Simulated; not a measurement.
**C$_{3}$H$_{9}$ClSi···H$_{2}$: density, localisation and related maps**

The calculation's input:

```
crystal:
  periodic: [false, false, false]
  atoms:
    - {symbol: Si, position_ang: [-0.075910, 0.397647, 0.135549]}
    - {symbol: H, position_ang: [3.379483, -2.572673, -0.785045]}
    - {symbol: C, position_ang: [-0.228421, -1.351401, -0.483984]}
    - {symbol: C, position_ang: [-0.764278, 1.619782, -1.089043]}
    - {symbol: C, position_ang: [-0.854059, 0.598925, 1.815147]}
    - {symbol: H, position_ang: [3.164619, -1.894771, -0.556579]}
    - {symbol: Cl, position_ang: [1.953883, 0.809829, 0.343163]}
    - {symbol: H, position_ang: [-1.281697, -1.618674, -0.610831]}
    - {symbol: H, position_ang: [0.219781, -2.056580, 0.219344]}
    - {symbol: H, position_ang: [0.271841, -1.470681, -1.447493]}
    - {symbol: H, position_ang: [-0.628107, 2.644612, -0.736732]}
    - {symbol: H, position_ang: [-0.267137, 1.524494, -2.056883]}
    - {symbol: H, position_ang: [-1.834751, 1.449389, -1.237153]}
    - {symbol: H, position_ang: [-0.718556, 1.616161, 2.189068]}
    - {symbol: H, position_ang: [-1.927563, 0.394058, 1.765073]}
    - {symbol: H, position_ang: [-0.409126, -0.090116, 2.536398]}
basis:
  gaussian: {orbitals: def2-TZVPP}
hamiltonian: {xc: pbe0, dispersion: d4}
output: {orbitals: {seedname: orbitals}}
```

Run with:

```sh
dft run in.yaml --threads 8 --pin off --events-out ev --progress --plain --max-ram 19148MiB
```

The product side of a reaction path; geometry: PBE0-D4/def2-TZVP.

Computed with RKS PBE0-D4/def2-TZVPP.

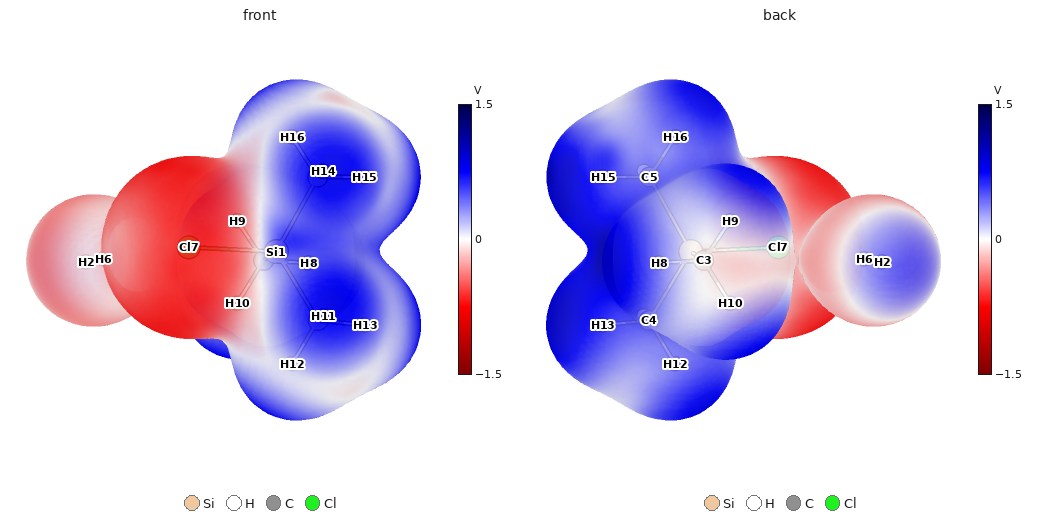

Figure 1. The electrostatic potential painted on the density surface at 0.002 e/bohr³, seen from the front and from behind; the colour scale runs from red (negative) to blue (positive).

Q: Where is the surface potential most negative and most positive?

A: The most negative region (about −0.7 V) lies over Cl7, the most positive (about +1.1 V) over Si1.

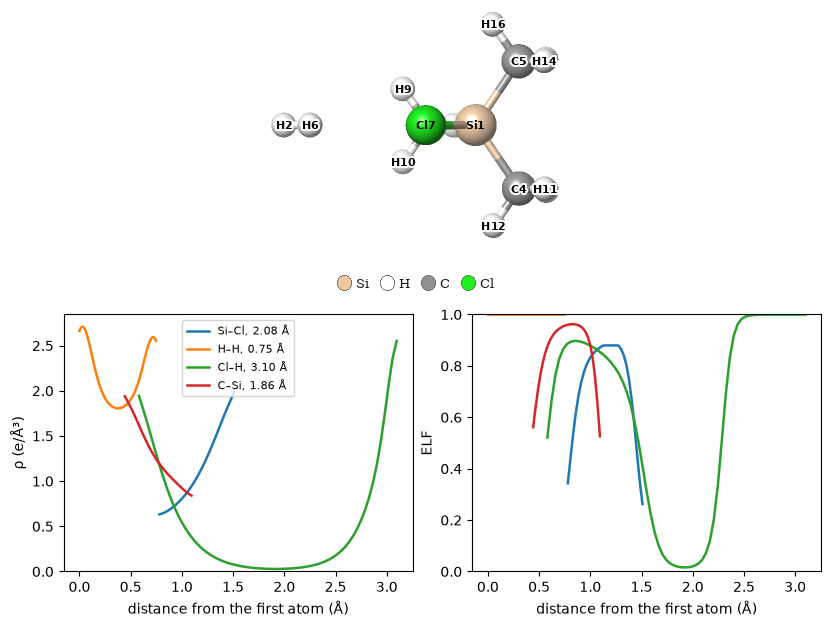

Figure 2. Total electron density and ELF along straight lines between neighbouring atoms. The curves leave out the atomic cores. The structure is drawn too.

Q: What can be read from the curves?

A: Si–Cl (2.08 Å): the density is about 0.86 e/Å³ at the midpoint; the ELF peaks at about 0.90 between the atoms: a shared but strongly polarised pair.
H–H (0.75 Å): ρ at the midpoint is about 1.8 e/Å³; the ELF is about 1 at the midpoint.
Cl7···H6 (3.10 Å): the density falls to about 0.03 e/Å³ on the way; the ELF dips to about 0 between them (a non-bonded, intermolecular contact).
C–Si (1.86 Å): ρ at the midpoint is about 1 e/Å³; the ELF peaks at about 0.95 between the atoms, as expected for a shared electron pair.

The PBE0-D4/def2-TZVPP run behind this (16 atoms in its input) took 3.8 s (wall time) on 8 threads of Intel Xeon at 2.7 GHz. The host was shared with other jobs. The program was a development build.
